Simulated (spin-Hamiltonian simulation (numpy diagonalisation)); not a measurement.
# Zeeman diagram of Ni²⁺

Levels of a spin Hamiltonian for Ni²⁺ with the field along x. Spin S = 1; g = 2.2187, 2.1986 and 2.2067 along x, y and z; D = 12300 MHz.

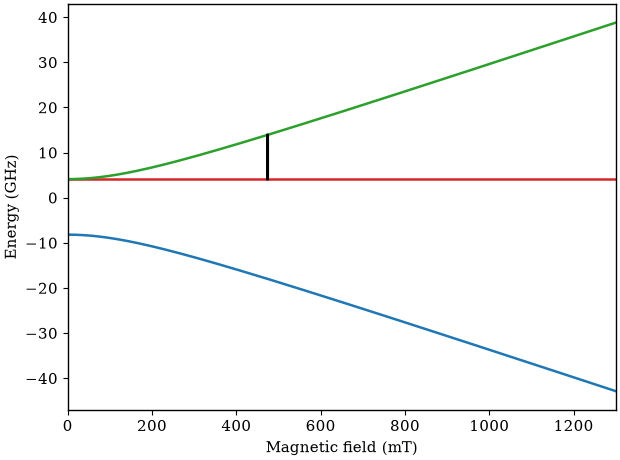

The diagram has 3 levels: 2S + 1 = 3 for the electron spin; the nucleus is left out. At zero field they fall into two groups, 12300 MHz apart. The splitting is the zero-field splitting of the electron spin. The short stroke marks the allowed transition at 9.8 GHz, at 473.9 mT.

Unless a measurement is named, the values are calculated.
